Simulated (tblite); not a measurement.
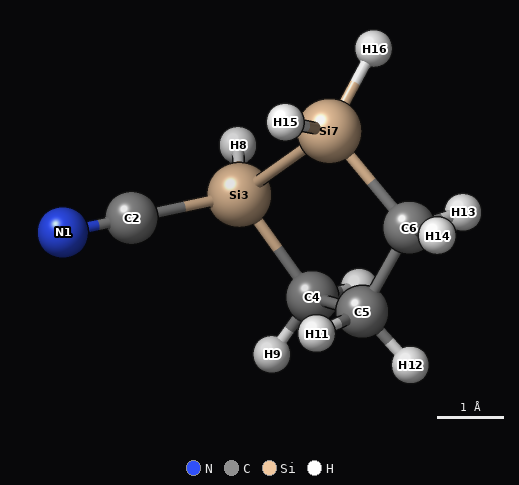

The starting structure (ball-and-stick view, seen at a tilt; atoms are numbered from 1 in the order of the input).

## C4H9NSi2: geometry relaxation

C4H9NSi2, computed with GFN2-xTB geometry optimisation, gas phase (tblite 0.8.0).

Input file
```
{"job": {"kind": "relax", "xc": "GFN2-xTB", "basis": "xTB"}, "charge": 0, "multiplicity": 1}
N      3.744100    -0.565700    -0.562200
C      2.727400    -0.517600     0.011500
Si     1.127200    -0.473800     0.950600
C     -0.292100    -1.389200     0.036900
C     -0.965700    -0.477900    -0.983600
C     -1.358700     0.866900    -0.347600
Si     0.135300     1.624600     0.576000
H      1.190500    -0.850600     2.391100
H      0.106000    -2.300000    -0.437900
H     -1.033100    -1.714300     0.796500
H     -0.284500    -0.302700    -1.835100
H     -1.859700    -0.968300    -1.398700
H     -2.170600     0.709800     0.384400
H     -1.710000     1.566800    -1.108400
H      0.938100     2.490000    -0.322800
H     -0.301600     2.311000     1.837800
```

The first line tells a small driver script what to run in tblite; the rest is the geometry in Å.

Hardware: 1 CPU thread, shared host.

Command:
```bash
OMP_NUM_THREADS=1 python <driver script> task.json out
```

Output
```
step      E/eV     max force
  0    -529.31939    2.543
  1    -529.21360    7.943
  2    -529.41010    0.551
  3    -529.43215    0.419
  4    -529.46689    0.382
  5    -529.47457    0.300
  6    -529.49494    0.263
  7    -529.50116    0.275
  8    -529.51216    0.195
  9    -529.51588    0.147
 10    -529.51977    0.158
 11    -529.52302    0.161
 12    -529.52643    0.121
 13    -529.52908    0.123
 14    -529.53093    0.090
 15    -529.53211    0.096
 16    -529.53307    0.074
 17    -529.53392    0.067
 18    -529.53468    0.068
 19    -529.53526    0.063
 20    -529.53565    0.050
 21    -529.53599    0.047
 22    -529.53636    0.043
 23    -529.53675    0.050
 24    -529.53706    0.038
 25    -529.53727    0.035
 26    -529.53748    0.038
 27    -529.53775    0.057
 28    -529.53805    0.055
 29    -529.53829    0.034
 30    -529.53847    0.031
 31    -529.53864    0.041
 32    -529.53884    0.053
 33    -529.53901    0.040
 34    -529.53913    0.024
 35    -529.53921    0.025
 36    -529.53931    0.033
 37    -529.53945    0.041
 38    -529.53962    0.033
 39    -529.53978    0.032
 40    -529.53993    0.036
 41    -529.54008    0.040
 42    -529.54022    0.036
 43    -529.54031    0.019
 44    -529.54038    0.019
 45    -529.54043    0.021
 46    -529.54048    0.023
 47    -529.54053    0.016
 48    -529.54055    0.011
 49    -529.54056    0.007
```

Trajectory as extended XYZ (Å, eV, eV/Å), 14 of the 50 frames kept, from step=0 to step=49
```
16
Properties=species:S:1:pos:R:3:forces:R:3 step=0 energy=-529.31939
N     3.7441   -0.5657   -0.5622   -2.1640   0.2090   1.1670
C     2.7274   -0.5176    0.0115    2.2540  -0.5400  -1.0470
Si    1.1272   -0.4738    0.9506   -0.7670   0.8670   0.3850
C    -0.2921   -1.3892    0.0369    0.2270  -0.6220   0.3250
C    -0.9657   -0.4779   -0.9836   -0.0380   0.2200  -0.1670
C    -1.3587    0.8669   -0.3476   -0.0020   0.0280   0.1720
Si    0.1353    1.6246    0.5760    0.3840  -0.0760   0.3530
H     1.1905   -0.8506    2.3911    0.2970  -0.1690  -0.4940
H     0.1060   -2.3000   -0.4379   -0.3650   0.1930   0.0030
H    -1.0331   -1.7143    0.7965    0.3260   0.1250  -0.4180
H    -0.2845   -0.3027   -1.8351   -0.1460   0.0050   0.3140
H    -1.8597   -0.9683   -1.3987    0.1590   0.0670   0.1270
H    -2.1706    0.7098    0.3844    0.1820   0.0270  -0.4120
H    -1.7100    1.5668   -1.1084   -0.1970  -0.2120   0.0270
H     0.9381    2.4900   -0.3228   -0.2990  -0.0210   0.2570
H    -0.3016    2.3110    1.8378    0.1490  -0.1010  -0.5930
16
Properties=species:S:1:pos:R:3:forces:R:3 step=4 energy=-529.46689
N     3.7184   -0.5569   -0.5523   -0.3310  -0.0150   0.1900
C     2.7289   -0.5556    0.0329    0.0350  -0.1120   0.0810
Si    1.0966   -0.4182    0.9618    0.2150  -0.2710  -0.0590
C    -0.2764   -1.3958    0.0433    0.0080  -0.0090  -0.0100
C    -0.9610   -0.4732   -0.9719    0.0520   0.0500  -0.0510
C    -1.3447    0.8717   -0.3421   -0.0480  -0.0140  -0.0060
Si    0.1536    1.6217    0.5900   -0.1800   0.1330  -0.2190
H     1.2214   -0.8696    2.3529    0.2260  -0.1600  -0.0920
H     0.0837   -2.3015   -0.4464   -0.0170   0.0390  -0.0400
H    -1.0203   -1.7134    0.7769    0.0040  -0.0290   0.0350
H    -0.2883   -0.2988   -1.8158    0.0820   0.0400   0.0250
H    -1.8499   -0.9635   -1.3875    0.0340   0.0280   0.1130
H    -2.1655    0.7095    0.3598   -0.0110  -0.0060   0.0210
H    -1.7263    1.5492   -1.1063   -0.0120  -0.0550  -0.0390
H     0.9135    2.4927   -0.3008   -0.0120   0.1770   0.0010
H    -0.2913    2.3106    1.7942   -0.0460   0.2040   0.0500
16
Properties=species:S:1:pos:R:3:forces:R:3 step=8 energy=-529.51216
N     3.6813   -0.5599   -0.5320    0.1670  -0.0930  -0.0410
C     2.7117   -0.6046    0.0772    0.0080   0.0510  -0.0870
Si    1.0902   -0.4270    0.9630   -0.0790   0.0940   0.1310
C    -0.2714   -1.3974    0.0429   -0.0760  -0.0090  -0.0150
C    -0.9467   -0.4659   -0.9667   -0.0510  -0.0240  -0.0110
C    -1.3525    0.8718   -0.3462    0.0010   0.0450   0.0080
Si    0.1363    1.6399    0.5700    0.0980   0.0630   0.0880
H     1.2992   -0.9271    2.3193    0.0870  -0.1250   0.0880
H     0.0719   -2.2976   -0.4644    0.0710  -0.0100  -0.0090
H    -1.0125   -1.7194    0.7760   -0.0570  -0.0290   0.0300
H    -0.2669   -0.2856   -1.8043   -0.0080  -0.0080   0.0090
H    -1.8390   -0.9572   -1.3612   -0.0150  -0.0460  -0.1230
H    -2.1698    0.7055    0.3568   -0.0360  -0.0170   0.0390
H    -1.7418    1.5296   -1.1208   -0.0410   0.0200  -0.0560
H     0.8982    2.5447   -0.2943   -0.0480   0.0340   0.0010
H    -0.2958    2.3590    1.7733   -0.0210   0.0570  -0.0530
16
Properties=species:S:1:pos:R:3:forces:R:3 step=11 energy=-529.52302
N     3.6881   -0.5743   -0.5284   -0.0410  -0.0940   0.0710
C     2.7119   -0.6079    0.0740   -0.0560   0.0920  -0.0490
Si    1.0820   -0.4253    0.9772    0.1600  -0.0100  -0.0140
C    -0.2789   -1.3998    0.0434    0.0480   0.0490   0.0590
C    -0.9497   -0.4657   -0.9683   -0.0250   0.0120   0.0310
C    -1.3580    0.8757   -0.3471    0.0470  -0.0020   0.0130
Si    0.1393    1.6507    0.5733   -0.0430  -0.0220  -0.0360
H     1.3304   -0.9585    2.3236    0.0190  -0.0460  -0.0440
H     0.0790   -2.2951   -0.4683    0.0050   0.0480   0.0610
H    -1.0179   -1.7249    0.7798   -0.0350  -0.0390  -0.0610
H    -0.2616   -0.2834   -1.8013   -0.0550  -0.0190   0.0510
H    -1.8383   -0.9608   -1.3706    0.0160   0.0100  -0.0960
H    -2.1741    0.7032    0.3620    0.0490   0.0370  -0.0640
H    -1.7494    1.5276   -1.1307   -0.0100  -0.0270   0.0780
H     0.8910    2.5655   -0.2957   -0.0580  -0.0330   0.0340
H    -0.3014    2.3820    1.7658   -0.0200   0.0450  -0.0320
16
Properties=species:S:1:pos:R:3:forces:R:3 step=15 energy=-529.53211
N     3.6910   -0.6041   -0.5161    0.0340  -0.0500  -0.0180
C     2.7025   -0.5975    0.0647   -0.0060   0.0130  -0.0050
Si    1.0898   -0.4220    0.9880   -0.0920   0.0180  -0.0190
C    -0.2788   -1.3934    0.0528   -0.0200   0.0020  -0.0090
C    -0.9529   -0.4658   -0.9639    0.0430  -0.0030  -0.0150
C    -1.3564    0.8762   -0.3470   -0.0270  -0.0230   0.0010
Si    0.1351    1.6538    0.5741   -0.0190  -0.0140   0.0280
H     1.3628   -0.9946    2.3155   -0.0040   0.0030  -0.0600
H     0.0865   -2.2836   -0.4605    0.0380   0.0120   0.0330
H    -1.0264   -1.7353    0.7726    0.0080   0.0110   0.0130
H    -0.2630   -0.2833   -1.7913    0.0590   0.0130  -0.0250
H    -1.8329   -0.9603   -1.3906    0.0240   0.0170   0.0520
H    -2.1717    0.7076    0.3586   -0.0270   0.0000   0.0490
H    -1.7576    1.5230   -1.1271    0.0220   0.0350   0.0050
H     0.8744    2.5786   -0.2919   -0.0100  -0.0350  -0.0120
H    -0.3100    2.4098    1.7506   -0.0240   0.0010  -0.0170
16
Properties=species:S:1:pos:R:3:forces:R:3 step=19 energy=-529.53526
N     3.6929   -0.6265   -0.5117   -0.0360  -0.0200   0.0110
C     2.6984   -0.5903    0.0588    0.0070  -0.0230  -0.0070
Si    1.0830   -0.4173    0.9856    0.0580   0.0220  -0.0110
C    -0.2808   -1.3907    0.0552    0.0210  -0.0090  -0.0050
C    -0.9470   -0.4641   -0.9651   -0.0180   0.0210   0.0060
C    -1.3601    0.8741   -0.3449    0.0080   0.0310   0.0180
Si    0.1279    1.6532    0.5779   -0.0070   0.0350   0.0040
H     1.3725   -1.0065    2.2993   -0.0050   0.0010  -0.0030
H     0.0976   -2.2782   -0.4507    0.0140  -0.0300  -0.0130
H    -1.0290   -1.7366    0.7720   -0.0030   0.0220   0.0040
H    -0.2524   -0.2806   -1.7908    0.0020   0.0140   0.0300
H    -1.8264   -0.9575   -1.3891   -0.0060  -0.0170  -0.0190
H    -2.1749    0.7083    0.3644   -0.0010  -0.0330  -0.0260
H    -1.7559    1.5275   -1.1226   -0.0050   0.0010   0.0060
H     0.8660    2.5736   -0.2929    0.0060  -0.0250  -0.0200
H    -0.3195    2.4204    1.7432   -0.0330   0.0100   0.0250
16
Properties=species:S:1:pos:R:3:forces:R:3 step=23 energy=-529.53675
N     3.6912   -0.6436   -0.5110    0.0320  -0.0170  -0.0340
C     2.6959   -0.5930    0.0557    0.0070  -0.0230   0.0000
Si    1.0862   -0.4098    0.9831   -0.0420  -0.0080   0.0200
C    -0.2773   -1.3898    0.0553    0.0030   0.0230   0.0020
C    -0.9457   -0.4611   -0.9637    0.0220  -0.0200   0.0020
C    -1.3613    0.8765   -0.3415   -0.0090  -0.0390  -0.0140
Si    0.1225    1.6596    0.5828   -0.0060  -0.0070   0.0120
H     1.3767   -1.0121    2.2901    0.0000   0.0110   0.0180
H     0.1049   -2.2797   -0.4477   -0.0300   0.0350   0.0050
H    -1.0285   -1.7317    0.7720    0.0330   0.0070  -0.0020
H    -0.2465   -0.2749   -1.7841   -0.0060   0.0180  -0.0070
H    -1.8227   -0.9580   -1.3918    0.0230   0.0200  -0.0050
H    -2.1778    0.7013    0.3624   -0.0140  -0.0020   0.0020
H    -1.7566    1.5307   -1.1189   -0.0100  -0.0060   0.0070
H     0.8637    2.5659   -0.2992    0.0080   0.0030  -0.0100
H    -0.3325    2.4285    1.7450   -0.0120   0.0050   0.0050
16
Properties=species:S:1:pos:R:3:forces:R:3 step=26 energy=-529.53748
N     3.6916   -0.6540   -0.5141   -0.0190  -0.0150  -0.0050
C     2.6968   -0.5981    0.0537    0.0070  -0.0090  -0.0010
Si    1.0858   -0.4072    0.9836    0.0370   0.0080   0.0040
C    -0.2746   -1.3868    0.0556   -0.0060   0.0080   0.0010
C    -0.9429   -0.4607   -0.9632    0.0020   0.0280  -0.0160
C    -1.3630    0.8742   -0.3406   -0.0050   0.0160   0.0180
Si    0.1186    1.6625    0.5860   -0.0010  -0.0080  -0.0090
H     1.3781   -1.0126    2.2886   -0.0010   0.0110   0.0230
H     0.1047   -2.2770   -0.4464   -0.0030   0.0050  -0.0110
H    -1.0242   -1.7278    0.7724   -0.0030  -0.0040   0.0230
H    -0.2440   -0.2694   -1.7816    0.0160   0.0090  -0.0260
H    -1.8183   -0.9563   -1.3941    0.0090  -0.0060  -0.0110
H    -2.1810    0.6967    0.3610   -0.0100  -0.0030   0.0090
H    -1.7582    1.5310   -1.1161   -0.0090  -0.0190  -0.0010
H     0.8641    2.5617   -0.3038   -0.0190  -0.0130   0.0270
H    -0.3409    2.4329    1.7475    0.0050  -0.0070  -0.0250
16
Properties=species:S:1:pos:R:3:forces:R:3 step=30 energy=-529.53847
N     3.6896   -0.6738   -0.5218   -0.0110  -0.0160  -0.0080
C     2.6986   -0.6076    0.0514    0.0010   0.0040   0.0080
Si    1.0921   -0.4025    0.9860   -0.0090  -0.0180  -0.0030
C    -0.2713   -1.3801    0.0565    0.0100  -0.0110  -0.0040
C    -0.9379   -0.4551   -0.9651   -0.0030  -0.0090   0.0120
C    -1.3672    0.8735   -0.3365   -0.0100   0.0010  -0.0150
Si    0.1127    1.6625    0.5894    0.0030  -0.0210   0.0010
H     1.3798   -1.0095    2.2926    0.0020   0.0210   0.0030
H     0.1036   -2.2712   -0.4469    0.0200  -0.0080  -0.0030
H    -1.0182   -1.7220    0.7773   -0.0050   0.0230  -0.0160
H    -0.2374   -0.2588   -1.7830   -0.0010   0.0060   0.0300
H    -1.8088   -0.9547   -1.4010    0.0060  -0.0030  -0.0060
H    -2.1875    0.6894    0.3613    0.0130  -0.0060   0.0080
H    -1.7641    1.5277   -1.1123   -0.0170   0.0200  -0.0070
H     0.8601    2.5537   -0.3038   -0.0040   0.0170   0.0080
H    -0.3517    2.4374    1.7446    0.0080  -0.0010  -0.0070
16
Properties=species:S:1:pos:R:3:forces:R:3 step=34 energy=-529.53913
N     3.6853   -0.6919   -0.5288    0.0000  -0.0090  -0.0070
C     2.6996   -0.6131    0.0517   -0.0030  -0.0040  -0.0020
Si    1.0949   -0.4029    0.9870   -0.0140   0.0110   0.0020
C    -0.2675   -1.3780    0.0558   -0.0100   0.0010  -0.0070
C    -0.9352   -0.4524   -0.9649    0.0030  -0.0050  -0.0120
C    -1.3720    0.8735   -0.3364    0.0100  -0.0110   0.0040
Si    0.1093    1.6588    0.5909   -0.0010   0.0220  -0.0100
H     1.3820   -1.0026    2.2964    0.0020   0.0130   0.0070
H     0.1077   -2.2692   -0.4477   -0.0030  -0.0030   0.0100
H    -1.0161   -1.7138    0.7770   -0.0060  -0.0150  -0.0110
H    -0.2320   -0.2500   -1.7778    0.0140   0.0050  -0.0030
H    -1.8010   -0.9549   -1.4071   -0.0010  -0.0070  -0.0010
H    -2.1891    0.6833    0.3635    0.0020   0.0040   0.0000
H    -1.7721    1.5291   -1.1106   -0.0010  -0.0090   0.0190
H     0.8554    2.5526   -0.3008    0.0010   0.0140   0.0000
H    -0.3568    2.4403    1.7404    0.0060  -0.0060   0.0090
16
Properties=species:S:1:pos:R:3:forces:R:3 step=38 energy=-529.53962
N     3.6807   -0.7061   -0.5355   -0.0280  -0.0030   0.0180
C     2.6994   -0.6184    0.0516   -0.0140  -0.0050  -0.0080
Si    1.0935   -0.4003    0.9875    0.0270   0.0090  -0.0080
C    -0.2670   -1.3771    0.0539    0.0110  -0.0070   0.0210
C    -0.9325   -0.4521   -0.9678    0.0060   0.0110   0.0100
C    -1.3727    0.8706   -0.3352   -0.0060   0.0160   0.0080
Si    0.1074    1.6614    0.5891    0.0080  -0.0080   0.0070
H     1.3826   -0.9911    2.3018   -0.0070   0.0120  -0.0130
H     0.1098   -2.2695   -0.4459    0.0030  -0.0030  -0.0050
H    -1.0173   -1.7128    0.7728   -0.0140  -0.0150   0.0020
H    -0.2247   -0.2429   -1.7752   -0.0080  -0.0140  -0.0140
H    -1.7959   -0.9572   -1.4122    0.0130   0.0110  -0.0150
H    -2.1886    0.6797    0.3657    0.0060  -0.0180   0.0120
H    -1.7782    1.5277   -1.1045    0.0020  -0.0020  -0.0150
H     0.8533    2.5579   -0.2990    0.0000   0.0170  -0.0110
H    -0.3574    2.4391    1.7414    0.0000  -0.0010   0.0100
16
Properties=species:S:1:pos:R:3:forces:R:3 step=41 energy=-529.54008
N     3.6729   -0.7252   -0.5402    0.0170  -0.0030  -0.0070
C     2.6953   -0.6249    0.0503   -0.0110  -0.0070  -0.0090
Si    1.0949   -0.3950    0.9874   -0.0380  -0.0090   0.0070
C    -0.2650   -1.3765    0.0550   -0.0080   0.0020  -0.0030
C    -0.9281   -0.4502   -0.9690    0.0100  -0.0060   0.0130
C    -1.3740    0.8695   -0.3326    0.0010  -0.0040  -0.0100
Si    0.1058    1.6645    0.5886    0.0080   0.0090   0.0030
H     1.3842   -0.9792    2.3037   -0.0050   0.0050  -0.0010
H     0.1135   -2.2693   -0.4439    0.0040   0.0160  -0.0030
H    -1.0205   -1.7142    0.7683    0.0140   0.0020   0.0080
H    -0.2173   -0.2369   -1.7735   -0.0130  -0.0130   0.0030
H    -1.7872   -0.9575   -1.4203    0.0190   0.0250   0.0020
H    -2.1873    0.6727    0.3698    0.0100  -0.0170   0.0110
H    -1.7848    1.5259   -1.0996    0.0020   0.0020  -0.0180
H     0.8494    2.5657   -0.2985   -0.0120   0.0030  -0.0020
H    -0.3595    2.4394    1.7431    0.0020  -0.0030   0.0060
16
Properties=species:S:1:pos:R:3:forces:R:3 step=45 energy=-529.54043
N     3.6684   -0.7361   -0.5433   -0.0100  -0.0010   0.0070
C     2.6913   -0.6307    0.0477   -0.0050  -0.0020  -0.0050
Si    1.0918   -0.3931    0.9876    0.0170   0.0040  -0.0030
C    -0.2650   -1.3763    0.0554    0.0030   0.0010   0.0010
C    -0.9243   -0.4490   -0.9687   -0.0060   0.0030  -0.0080
C    -1.3739    0.8690   -0.3320    0.0080   0.0040  -0.0010
Si    0.1057    1.6677    0.5880   -0.0070  -0.0050   0.0010
H     1.3832   -0.9695    2.3064   -0.0060  -0.0030   0.0040
H     0.1162   -2.2672   -0.4439    0.0050   0.0020  -0.0060
H    -1.0208   -1.7156    0.7672    0.0030   0.0010   0.0070
H    -0.2138   -0.2356   -1.7726    0.0170   0.0000   0.0050
H    -1.7806   -0.9543   -1.4251   -0.0210  -0.0010   0.0020
H    -2.1836    0.6658    0.3735    0.0110   0.0030  -0.0080
H    -1.7884    1.5237   -1.0990   -0.0010  -0.0070   0.0040
H     0.8454    2.5724   -0.2985   -0.0100   0.0010  -0.0020
H    -0.3591    2.4378    1.7460    0.0020  -0.0010   0.0020
16
Properties=species:S:1:pos:R:3:forces:R:3 step=49 energy=-529.54056
N     3.6656   -0.7427   -0.5443    0.0010  -0.0030  -0.0040
C     2.6884   -0.6337    0.0457    0.0030   0.0000   0.0020
Si    1.0920   -0.3914    0.9876   -0.0020   0.0010   0.0040
C    -0.2644   -1.3756    0.0554    0.0030   0.0010   0.0000
C    -0.9231   -0.4484   -0.9696    0.0030  -0.0030   0.0010
C    -1.3729    0.8688   -0.3322   -0.0020  -0.0020  -0.0020
Si    0.1046    1.6688    0.5883    0.0050   0.0000   0.0010
H     1.3821   -0.9661    2.3077   -0.0040  -0.0030   0.0000
H     0.1186   -2.2655   -0.4446   -0.0010   0.0000   0.0010
H    -1.0198   -1.7156    0.7676    0.0030   0.0000  -0.0030
H    -0.2094   -0.2348   -1.7709   -0.0010  -0.0040  -0.0020
H    -1.7803   -0.9524   -1.4268    0.0010   0.0020   0.0020
H    -2.1805    0.6630    0.3742   -0.0050   0.0040   0.0020
H    -1.7904    1.5222   -1.0982    0.0000   0.0040  -0.0020
H     0.8412    2.5750   -0.2988   -0.0050   0.0040  -0.0030
H    -0.3594    2.4375    1.7474    0.0000  -0.0010   0.0020
```

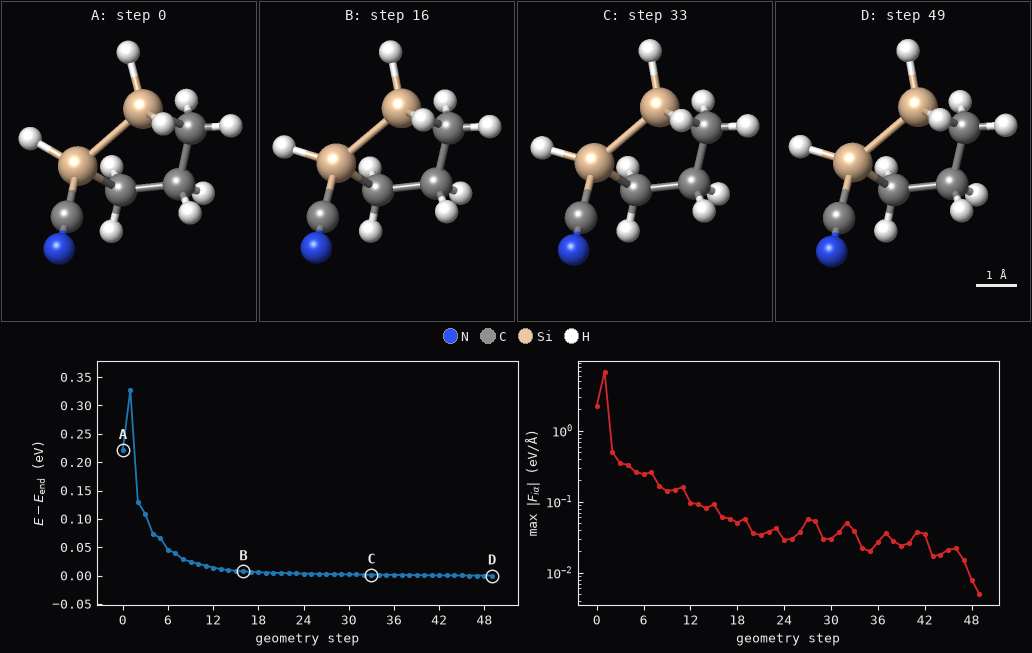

Frames of the relaxation (ball-and-stick view, seen at a tilt) above the curves, on which the letters mark them (steps are counted from 0).

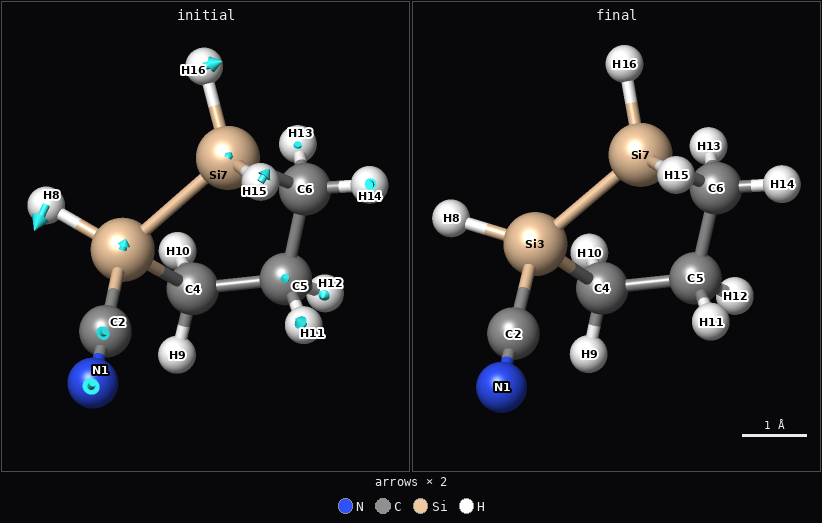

Before (left) and after (right) the relaxation, at one scale (ball-and-stick view, seen at a tilt). The teal arrows give the displacements, magnified 2 times. The energy falls by 0.221 eV in 49 geometry steps. Largest force component: 2.3 eV/Å at the start, 0.005 eV/Å at the end. The largest move after the best rigid fit is that of H8, 0.24 Å. Largest moves by element: H 0.24 Å, N 0.19 Å, C 0.13 Å, Si 0.10 Å. Distances before and after: Si7–H16 1.501 → 1.466 Å, Si3–Si7 2.351 → 2.319 Å, N1–C2 1.168 → 1.147 Å, Si3–H8 1.490 → 1.469 Å. Among the angles that change: C2–Si3–H8 116.5° → 103.5°, Si7–Si3–H8 113.4° → 125.9°, C2–Si3–C4 112.7° → 107.0°. (Atoms are counted from 1 in the order of the input.)

Summary

```json
{"quantity": "outcome", "value": "converged"}
{"quantity": "total energy", "value": "−529.5406 eV"}
{"quantity": "wall time", "value": "0.58 s"}
{"quantity": "peak memory", "value": "0.18 GiB"}
```

Hardware used: one thread of Arm Neoverse N1. The machine was shared with other jobs.
